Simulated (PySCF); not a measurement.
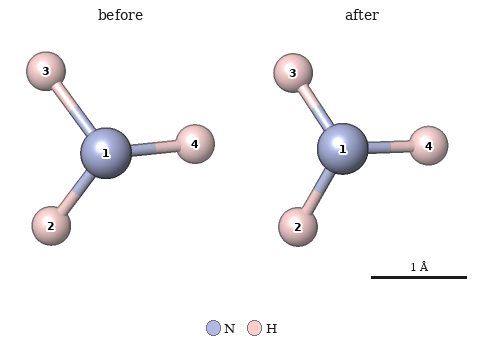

The structure of NH3 before (left) and after (right) a relaxation, at one scale.

The picture is a ball-and-stick view, seen face on.

The start comes from MMFF94s. Its atoms were then displaced at random by about 0.03 Å.

Computed with PBE0-D3(BJ)/def2-SVP geometry optimisation, gas phase in PySCF 2.14.0, density-fitted response routines. 

Describe what moved and what it gained.

Answer. The largest move after the best rigid fit is that of H4, 0.081 Å. By element the largest moves are H 0.081 Å, N 0.066 Å. Some distances before and after: N1–H3 1.139 → 1.020 Å, N1–H4 1.057 → 1.020 Å, N1–H2 1.031 → 1.020 Å. Among the angles between lasting bonds that change: H2–N1–H3 97.2° → 105.3°, H2–N1–H4 113.3° → 105.3°. Over 5 geometry steps the energy falls by 0.346 eV. Cost: 1.1 s on 1 thread of Arm Neoverse V2, on a shared host.
